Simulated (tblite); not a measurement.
## Run report: C₄H₁₁FSi, geometry relaxation

- system: C₄H₁₁FSi, SMILES C[C@H]([SiH3])CCF
- method: GFN2-xTB geometry optimisation, gas phase (tblite 0.8.0)

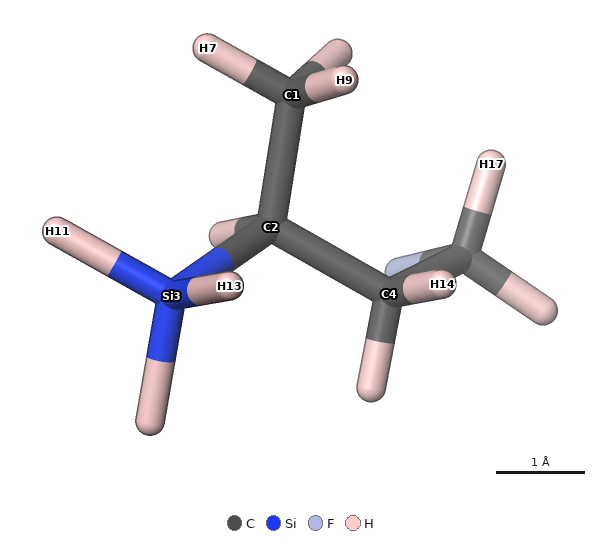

Fig. 1: The starting structure (stick view, seen at a tilt; atoms are numbered from 1 in the order of the input). Bond lengths as drawn: C–C 1.51 to 1.55 Å, C–F 1.37 Å, C–H 1.08 to 1.11 Å, C–Si 1.91 Å and H–Si 1.48 to 1.50 Å.

Input:
```
{"job": {"xc": "GFN2-xTB", "basis": "xTB", "kind": "relax"}, "charge": 0, "multiplicity": 1}
C     -0.940800     1.180600     0.506600
C     -0.403500     0.021700    -0.337000
Si    -1.625700    -1.449000    -0.410100
C      0.995400    -0.428000     0.161700
C      2.073200     0.627800     0.037700
F      2.159900     1.002700    -1.275700
H     -1.948500     1.482400     0.165200
H     -0.304800     2.073000     0.428100
H     -1.017000     0.913900     1.569400
H     -0.302000     0.365500    -1.358300
H     -2.935700    -0.973700    -0.959100
H     -1.087800    -2.515500    -1.284800
H     -1.844400    -1.987200     0.963800
H      0.945700    -0.757100     1.215500
H      1.315200    -1.299100    -0.411500
H      3.045100     0.232400     0.343900
H      1.868700     1.521600     0.634600
```

The first line tells a small driver script what to run in tblite; the rest is the geometry in Å.

Machine: 1 CPU thread, shared host.

Launch command:
```bash
OMP_NUM_THREADS=1 python <driver script> task.json out
```

Output:
```
step      E/eV     max force
  0    -561.37644    0.821
  1    -561.40879    0.391
  2    -561.42151    0.243
  3    -561.42761    0.190
  4    -561.43205    0.182
  5    -561.43452    0.110
  6    -561.43639    0.117
  7    -561.43778    0.095
  8    -561.43864    0.073
  9    -561.43917    0.069
 10    -561.43965    0.074
 11    -561.44010    0.058
 12    -561.44051    0.066
 13    -561.44085    0.050
 14    -561.44117    0.060
 15    -561.44144    0.049
 16    -561.44166    0.031
 17    -561.44166    0.031
 18    -561.44175    0.027
 19    -561.44192    0.025
 20    -561.44198    0.025
 21    -561.44212    0.028
 22    -561.44221    0.024
 23    -561.44232    0.022
 24    -561.44243    0.026
 25    -561.44256    0.030
 26    -561.44268    0.031
 27    -561.44280    0.024
 28    -561.44290    0.030
 29    -561.44301    0.035
 30    -561.44312    0.036
 31    -561.44325    0.035
 32    -561.44338    0.032
 33    -561.44352    0.028
 34    -561.44365    0.028
 35    -561.44375    0.021
 36    -561.44383    0.016
 37    -561.44388    0.018
 38    -561.44394    0.018
 39    -561.44400    0.020
 40    -561.44408    0.023
 41    -561.44417    0.022
 42    -561.44426    0.023
 43    -561.44435    0.026
 44    -561.44445    0.029
 45    -561.44458    0.028
 46    -561.44473    0.030
 47    -561.44488    0.031
 48    -561.44499    0.027
 49    -561.44507    0.023
 50    -561.44513    0.021
 51    -561.44519    0.020
 52    -561.44525    0.022
 53    -561.44532    0.026
 54    -561.44538    0.023
 55    -561.44544    0.020
 56    -561.44551    0.024
 57    -561.44558    0.021
 58    -561.44564    0.022
 59    -561.44569    0.018
 60    -561.44573    0.013
 61    -561.44577    0.014
 62    -561.44581    0.018
 63    -561.44586    0.017
 64    -561.44591    0.016
 65    -561.44597    0.033
 66    -561.44604    0.033
 67    -561.44616    0.025
 68    -561.44625    0.023
 69    -561.44637    0.023
 70    -561.44651    0.025
 71    -561.44665    0.029
 72    -561.44674    0.023
 73    -561.44680    0.017
 74    -561.44684    0.018
 75    -561.44688    0.015
 76    -561.44692    0.018
 77    -561.44696    0.017
 78    -561.44701    0.020
 79    -561.44708    0.025
 80    -561.44716    0.027
 81    -561.44723    0.023
 82    -561.44727    0.016
 83    -561.44731    0.019
 84    -561.44734    0.017
 85    -561.44736    0.012
 86    -561.44738    0.009
 87    -561.44739    0.009
 88    -561.44741    0.011
 89    -561.44742    0.009
 90    -561.44743    0.008
 91    -561.44744    0.007
 92    -561.44744    0.008
 93    -561.44746    0.010
 94    -561.44748    0.012
 95    -561.44750    0.013
 96    -561.44752    0.010
 97    -561.44753    0.009
 98    -561.44755    0.008
 99    -561.44756    0.007
100    -561.44757    0.006
101    -561.44757    0.006
102    -561.44757    0.005
103    -561.44758    0.005
104    -561.44758    0.005
105    -561.44759    0.005
106    -561.44759    0.004
```

Trajectory as extended XYZ (Å, eV, eV/Å), 12 frames, from step=0 to step=106:
```
17
Properties=species:S:1:pos:R:3:forces:R:3 step=0 energy=-561.37644
C    -0.9408    1.1806    0.5066   -0.3600   0.3210   0.0260
C    -0.4035    0.0217   -0.3370    0.2350  -0.1990   0.6230
Si   -1.6257   -1.4490   -0.4101   -0.4380  -0.1660   0.1610
C     0.9954   -0.4280    0.1617   -0.6050  -0.3940   0.3900
C     2.0732    0.6278    0.0377   -0.1130   0.0090   0.1430
F     2.1599    1.0027   -1.2757    0.2530   0.2310  -0.1390
H    -1.9485    1.4824    0.1652    0.4670  -0.2180   0.1370
H    -0.3048    2.0730    0.4281   -0.1390  -0.2840  -0.0010
H    -1.0170    0.9139    1.5694    0.0530  -0.0180  -0.3290
H    -0.3020    0.3655   -1.3583    0.2110   0.2540  -0.3100
H    -2.9357   -0.9737   -0.9591    0.5010  -0.1520   0.2020
H    -1.0878   -2.5155   -1.2848   -0.0780   0.2330   0.1900
H    -1.8444   -1.9872    0.9638    0.0820   0.1520  -0.4070
H     0.9457   -0.7571    1.2155   -0.0810   0.2370  -0.3090
H     1.3152   -1.2991   -0.4115   -0.0170  -0.0170  -0.1380
H     3.0451    0.2324    0.3439    0.1260  -0.0560  -0.1200
H     1.8687    1.5216    0.6346   -0.0970   0.0690  -0.1190
17
Properties=species:S:1:pos:R:3:forces:R:3 step=9 energy=-561.43917
C    -0.9456    1.1765    0.5082    0.0140  -0.0140  -0.0120
C    -0.3982    0.0201   -0.3267   -0.0500  -0.0030  -0.0470
Si   -1.6290   -1.4418   -0.3956   -0.0230  -0.0240  -0.0070
C     0.9768   -0.4406    0.1650   -0.0170   0.0040  -0.0300
C     2.0622    0.6225    0.0340    0.0060  -0.0130  -0.0060
F     2.1931    1.0281   -1.2744   -0.0080  -0.0210  -0.0040
H    -1.9382    1.4575    0.1625    0.0010  -0.0160   0.0140
H    -0.3081    2.0545    0.4236   -0.0240   0.0270   0.0290
H    -1.0145    0.9001    1.5594   -0.0020  -0.0110  -0.0150
H    -0.2641    0.3871   -1.3502    0.0050   0.0240  -0.0100
H    -2.9044   -0.9744   -0.9429    0.0210   0.0220   0.0240
H    -1.0881   -2.4918   -1.2621    0.0210   0.0120   0.0210
H    -1.8395   -1.9825    0.9509    0.0210   0.0280  -0.0090
H     0.9226   -0.7391    1.2139    0.0210   0.0130  -0.0040
H     1.2892   -1.3078   -0.4211    0.0030  -0.0220   0.0190
H     3.0376    0.2219    0.3291    0.0180   0.0090   0.0310
H     1.8413    1.5215    0.6164   -0.0060  -0.0150   0.0050
17
Properties=species:S:1:pos:R:3:forces:R:3 step=19 energy=-561.44192
C    -0.9477    1.1728    0.5067   -0.0010  -0.0110  -0.0030
C    -0.3977    0.0249   -0.3380    0.0030  -0.0110  -0.0070
Si   -1.6271   -1.4381   -0.3978    0.0210   0.0090  -0.0090
C     0.9743   -0.4430    0.1581   -0.0020   0.0080   0.0010
C     2.0623    0.6169    0.0305    0.0000  -0.0030   0.0030
F     2.2007    1.0200   -1.2777    0.0110  -0.0160   0.0070
H    -1.9438    1.4474    0.1670   -0.0110  -0.0010   0.0060
H    -0.3210    2.0596    0.4336   -0.0030   0.0080   0.0050
H    -1.0130    0.8840    1.5543   -0.0030  -0.0090   0.0080
H    -0.2604    0.3997   -1.3585   -0.0030  -0.0030   0.0070
H    -2.9018   -0.9606   -0.9325   -0.0100  -0.0010  -0.0060
H    -1.0752   -2.4900   -1.2533   -0.0070   0.0010  -0.0010
H    -1.8273   -1.9680    0.9533    0.0100   0.0130   0.0080
H     0.9186   -0.7304    1.2103   -0.0110  -0.0050  -0.0050
H     1.2841   -1.3194   -0.4162    0.0010   0.0160   0.0030
H     3.0368    0.2221    0.3383   -0.0020   0.0010   0.0000
H     1.8311    1.5141    0.6121    0.0080   0.0040  -0.0180
17
Properties=species:S:1:pos:R:3:forces:R:3 step=28 energy=-561.44290
C    -0.9531    1.1691    0.5096    0.0010  -0.0040   0.0040
C    -0.3985    0.0278   -0.3412    0.0120  -0.0010  -0.0010
Si   -1.6257   -1.4361   -0.4017    0.0190   0.0120  -0.0040
C     0.9725   -0.4399    0.1585    0.0080   0.0140  -0.0050
C     2.0648    0.6162    0.0313    0.0080  -0.0020  -0.0080
F     2.2148    0.9990   -1.2819    0.0110  -0.0010  -0.0030
H    -1.9519    1.4407    0.1754   -0.0050   0.0000  -0.0060
H    -0.3310    2.0597    0.4423    0.0010   0.0070  -0.0040
H    -1.0149    0.8742    1.5556   -0.0020  -0.0130   0.0130
H    -0.2599    0.4058   -1.3600   -0.0010   0.0070   0.0060
H    -2.9029   -0.9640   -0.9353   -0.0110   0.0030   0.0000
H    -1.0806   -2.4916   -1.2567    0.0020  -0.0010   0.0050
H    -1.8136   -1.9499    0.9573   -0.0050  -0.0100   0.0040
H     0.9108   -0.7316    1.2093    0.0080   0.0060  -0.0140
H     1.2872   -1.3128   -0.4189   -0.0180   0.0040   0.0160
H     3.0356    0.2205    0.3494   -0.0030  -0.0070   0.0100
H     1.8393    1.5249    0.5973   -0.0240  -0.0140  -0.0120
17
Properties=species:S:1:pos:R:3:forces:R:3 step=38 energy=-561.44394
C    -0.9593    1.1652    0.5167    0.0000  -0.0010   0.0020
C    -0.3979    0.0353   -0.3450    0.0070   0.0040   0.0070
Si   -1.6220   -1.4307   -0.4057   -0.0020   0.0010   0.0020
C     0.9719   -0.4362    0.1535    0.0050   0.0090  -0.0030
C     2.0698    0.6129    0.0245   -0.0010  -0.0020   0.0000
F     2.2510    0.9710   -1.2916   -0.0070  -0.0120   0.0000
H    -1.9610    1.4305    0.1848    0.0040   0.0060   0.0040
H    -0.3456    2.0625    0.4572    0.0000  -0.0080   0.0050
H    -1.0183    0.8574    1.5595   -0.0010   0.0070   0.0000
H    -0.2592    0.4245   -1.3594   -0.0030  -0.0100   0.0010
H    -2.9036   -0.9649   -0.9342   -0.0070   0.0070  -0.0040
H    -1.0810   -2.4921   -1.2545    0.0120  -0.0030  -0.0090
H    -1.8034   -1.9383    0.9567   -0.0080  -0.0120   0.0040
H     0.9107   -0.7212    1.2064   -0.0020  -0.0030  -0.0180
H     1.2796   -1.3147   -0.4189    0.0010   0.0060   0.0110
H     3.0317    0.2197    0.3720   -0.0040   0.0110   0.0090
H     1.8296    1.5314    0.5680    0.0060  -0.0010  -0.0110
17
Properties=species:S:1:pos:R:3:forces:R:3 step=48 energy=-561.44499
C    -0.9624    1.1626    0.5298   -0.0020   0.0050  -0.0010
C    -0.4013    0.0392   -0.3406    0.0110   0.0100   0.0170
Si   -1.6210   -1.4294   -0.4081   -0.0070   0.0010   0.0020
C     0.9704   -0.4314    0.1530    0.0080   0.0020   0.0050
C     2.0716    0.6127    0.0149   -0.0050   0.0030   0.0000
F     2.2864    0.9157   -1.3102    0.0030  -0.0050   0.0050
H    -1.9631    1.4333    0.1993    0.0030   0.0000   0.0010
H    -0.3476    2.0600    0.4793    0.0000  -0.0130   0.0090
H    -1.0238    0.8461    1.5703    0.0050   0.0090  -0.0130
H    -0.2697    0.4309   -1.3553    0.0120   0.0040   0.0170
H    -2.8999   -0.9573   -0.9368   -0.0130  -0.0040  -0.0140
H    -1.0637   -2.4793   -1.2595   -0.0020  -0.0160  -0.0220
H    -1.8133   -1.9532    0.9463    0.0020  -0.0020   0.0120
H     0.9103   -0.7152    1.2058    0.0020   0.0060   0.0000
H     1.2773   -1.3116   -0.4169   -0.0030  -0.0010   0.0040
H     3.0236    0.2359    0.4059   -0.0090   0.0010  -0.0160
H     1.8192    1.5531    0.5130   -0.0060   0.0010  -0.0060
17
Properties=species:S:1:pos:R:3:forces:R:3 step=57 energy=-561.44558
C    -0.9633    1.1619    0.5399    0.0000   0.0010  -0.0020
C    -0.4028    0.0396   -0.3328    0.0110   0.0160   0.0090
Si   -1.6219   -1.4308   -0.4128    0.0040   0.0170   0.0000
C     0.9701   -0.4292    0.1585    0.0080  -0.0030   0.0010
C     2.0705    0.6136    0.0069    0.0020   0.0010   0.0000
F     2.3021    0.8833   -1.3227   -0.0100  -0.0070   0.0040
H    -1.9617    1.4374    0.2060    0.0070  -0.0020   0.0100
H    -0.3440    2.0567    0.4943   -0.0100  -0.0130   0.0050
H    -1.0277    0.8440    1.5798   -0.0050   0.0010  -0.0180
H    -0.2659    0.4369   -1.3445   -0.0120  -0.0030   0.0000
H    -2.8999   -0.9609   -0.9476   -0.0030   0.0010   0.0000
H    -1.0636   -2.4742   -1.2729    0.0020  -0.0070  -0.0050
H    -1.8170   -1.9612    0.9396    0.0030   0.0020  -0.0060
H     0.9158   -0.7078    1.2129   -0.0020   0.0090   0.0020
H     1.2744   -1.3115   -0.4090    0.0030  -0.0160   0.0060
H     3.0181    0.2480    0.4178   -0.0010   0.0060  -0.0060
H     1.8098    1.5662    0.4767    0.0040  -0.0020   0.0000
17
Properties=species:S:1:pos:R:3:forces:R:3 step=67 energy=-561.44616
C    -0.9652    1.1589    0.5516    0.0000  -0.0130  -0.0040
C    -0.4012    0.0425   -0.3267    0.0000   0.0000   0.0040
Si   -1.6204   -1.4275   -0.4236    0.0040   0.0060   0.0050
C     0.9709   -0.4269    0.1693    0.0000   0.0040  -0.0030
C     2.0714    0.6118   -0.0047    0.0060   0.0140  -0.0100
F     2.3090    0.8403   -1.3413   -0.0050   0.0030   0.0110
H    -1.9612    1.4391    0.2143    0.0110   0.0010   0.0070
H    -0.3434    2.0528    0.5195   -0.0160  -0.0190   0.0040
H    -1.0370    0.8303    1.5875   -0.0070   0.0070  -0.0090
H    -0.2654    0.4462   -1.3362    0.0170  -0.0070   0.0080
H    -2.8992   -0.9574   -0.9582    0.0110   0.0040   0.0060
H    -1.0622   -2.4670   -1.2896    0.0030   0.0070   0.0010
H    -1.8160   -1.9669    0.9250   -0.0020  -0.0020  -0.0030
H     0.9176   -0.6866    1.2286   -0.0100   0.0110   0.0000
H     1.2728   -1.3208   -0.3813   -0.0060  -0.0040  -0.0030
H     3.0196    0.2661    0.4222   -0.0170  -0.0110  -0.0060
H     1.8029    1.5773    0.4338    0.0120  -0.0010  -0.0080
17
Properties=species:S:1:pos:R:3:forces:R:3 step=77 energy=-561.44696
C    -0.9712    1.1510    0.5653   -0.0020  -0.0080  -0.0050
C    -0.3989    0.0444   -0.3190    0.0010  -0.0110   0.0010
Si   -1.6157   -1.4242   -0.4352   -0.0020  -0.0050  -0.0010
C     0.9701   -0.4205    0.1867    0.0060   0.0050   0.0030
C     2.0717    0.6101   -0.0236    0.0080   0.0050  -0.0050
F     2.3063    0.7935   -1.3674    0.0040  -0.0050  -0.0010
H    -1.9617    1.4394    0.2203    0.0050   0.0110  -0.0060
H    -0.3440    2.0411    0.5547   -0.0160   0.0010   0.0060
H    -1.0585    0.8078    1.5952   -0.0030   0.0070  -0.0020
H    -0.2517    0.4533   -1.3247   -0.0110   0.0060   0.0070
H    -2.8908   -0.9414   -0.9662    0.0000  -0.0030   0.0000
H    -1.0537   -2.4517   -1.3128   -0.0010   0.0040   0.0030
H    -1.8178   -1.9798    0.9058    0.0010  -0.0030  -0.0030
H     0.9159   -0.6455    1.2536    0.0050  -0.0020   0.0030
H     1.2678   -1.3325   -0.3363   -0.0050   0.0060   0.0000
H     3.0189    0.2758    0.4131    0.0040  -0.0040  -0.0040
H     1.8064    1.5912    0.3805    0.0060  -0.0050   0.0060
17
Properties=species:S:1:pos:R:3:forces:R:3 step=86 energy=-561.44738
C    -0.9798    1.1493    0.5719    0.0050   0.0000  -0.0030
C    -0.3990    0.0457   -0.3106    0.0030  -0.0010  -0.0030
Si   -1.6130   -1.4246   -0.4394    0.0010  -0.0010   0.0020
C     0.9716   -0.4149    0.1962    0.0020   0.0020   0.0020
C     2.0775    0.6074   -0.0336    0.0010   0.0010  -0.0030
F     2.3051    0.7732   -1.3808   -0.0020   0.0010   0.0000
H    -1.9637    1.4443    0.2133    0.0030  -0.0030   0.0020
H    -0.3507    2.0380    0.5747    0.0040   0.0010   0.0050
H    -1.0825    0.8023    1.5990   -0.0070   0.0040  -0.0040
H    -0.2520    0.4574   -1.3149   -0.0010   0.0070  -0.0010
H    -2.8869   -0.9372   -0.9695   -0.0010  -0.0050   0.0000
H    -1.0490   -2.4439   -1.3250    0.0010   0.0030   0.0030
H    -1.8187   -1.9922    0.8957    0.0030  -0.0030   0.0010
H     0.9234   -0.6242    1.2666   -0.0070  -0.0060   0.0010
H     1.2638   -1.3352   -0.3153   -0.0040   0.0050   0.0020
H     3.0257    0.2718    0.4003   -0.0020   0.0000   0.0000
H     1.8212    1.5947    0.3617    0.0000  -0.0050  -0.0020
17
Properties=species:S:1:pos:R:3:forces:R:3 step=96 energy=-561.44752
C    -0.9821    1.1512    0.5734    0.0040   0.0020   0.0020
C    -0.3995    0.0490   -0.3097    0.0010  -0.0030   0.0060
Si   -1.6101   -1.4239   -0.4398   -0.0030  -0.0030  -0.0010
C     0.9700   -0.4135    0.1989    0.0020   0.0000   0.0000
C     2.0779    0.6052   -0.0364    0.0000  -0.0010  -0.0040
F     2.3014    0.7649   -1.3852    0.0010   0.0050   0.0000
H    -1.9615    1.4519    0.2075    0.0060   0.0030   0.0020
H    -0.3481    2.0363    0.5873    0.0010   0.0040  -0.0050
H    -1.0960    0.8015    1.5984   -0.0050  -0.0080  -0.0040
H    -0.2505    0.4630   -1.3131   -0.0040  -0.0030   0.0070
H    -2.8872   -0.9438   -0.9681   -0.0030   0.0010   0.0000
H    -1.0420   -2.4390   -1.3272    0.0030  -0.0010  -0.0030
H    -1.8124   -1.9970    0.8936    0.0040   0.0030   0.0010
H     0.9209   -0.6210    1.2696   -0.0020   0.0040  -0.0020
H     1.2600   -1.3358   -0.3101   -0.0030   0.0020   0.0000
H     3.0269    0.2685    0.3950   -0.0040   0.0020   0.0050
H     1.8251    1.5946    0.3558    0.0020  -0.0070  -0.0030
17
Properties=species:S:1:pos:R:3:forces:R:3 step=106 energy=-561.44759
C    -0.9831    1.1515    0.5759   -0.0010   0.0010   0.0000
C    -0.4008    0.0504   -0.3082    0.0020   0.0000   0.0000
Si   -1.6088   -1.4242   -0.4413   -0.0010  -0.0010   0.0010
C     0.9685   -0.4124    0.2003    0.0030   0.0020  -0.0010
C     2.0778    0.6036   -0.0398    0.0010   0.0000   0.0000
F     2.3039    0.7563   -1.3888   -0.0010  -0.0010  -0.0020
H    -1.9585    1.4590    0.2054   -0.0010   0.0010  -0.0010
H    -0.3449    2.0337    0.5969    0.0010  -0.0010   0.0010
H    -1.1055    0.7972    1.5982    0.0000  -0.0010   0.0000
H    -0.2520    0.4658   -1.3108    0.0010  -0.0010  -0.0010
H    -2.8878   -0.9470   -0.9676   -0.0010   0.0000   0.0010
H    -1.0366   -2.4352   -1.3309   -0.0020  -0.0010  -0.0010
H    -1.8059   -1.9987    0.8923   -0.0010  -0.0010   0.0000
H     0.9199   -0.6150    1.2720   -0.0010   0.0000  -0.0030
H     1.2561   -1.3371   -0.3056    0.0010   0.0010   0.0020
H     3.0255    0.2687    0.3957   -0.0010   0.0000   0.0020
H     1.8252    1.5953    0.3464    0.0000   0.0000   0.0010
```

Results in brief:

```csv
quantity,value
outcome,converged
total energy,−561.4476 eV
wall time,0.55 s
peak memory,0.18 GiB
```

Hardware: one thread of Arm Neoverse V1. The machine was shared with other jobs.
